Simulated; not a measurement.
# States layer by layer in H-CC-F chair monolayer

The density of states of H-CC-F chair monolayer, projected onto the atoms of each layer (PBE-D3(BJ), 24 × 24 k-points in the plane). Symbols along the top name the layers, the dashed line is the valence edge. The brightest or darkest 1 % of values share one colour.

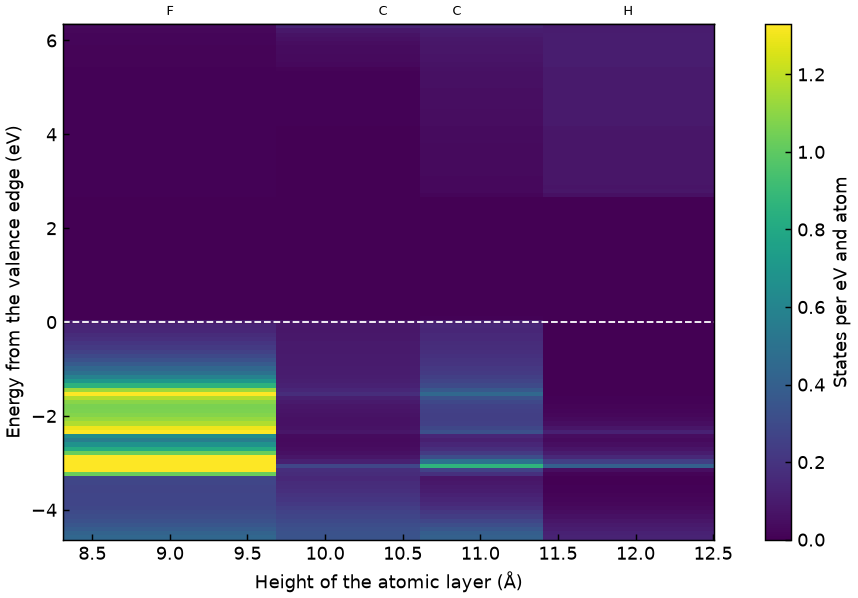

On this mesh of k-points the gap is 2.60 eV, and no layer has states in it. In the top 1 eV of the valence band the F layer at 9.0 Å has the most states per atom (0.24 per eV), in the lowest 1 eV of the conduction band the H layer at 12.0 Å (0.07). The sheet is a model: the run doesn't tell whether it can be made.

Values given without a source come from calculations.

Measured cost: 10 s on 2 threads of Arm Neoverse V1, shared host (SCF, bands and DOS, PBE-D3(BJ), HC2F, 4 atoms, k-mesh 24×24×1, cutoff 420 eV).
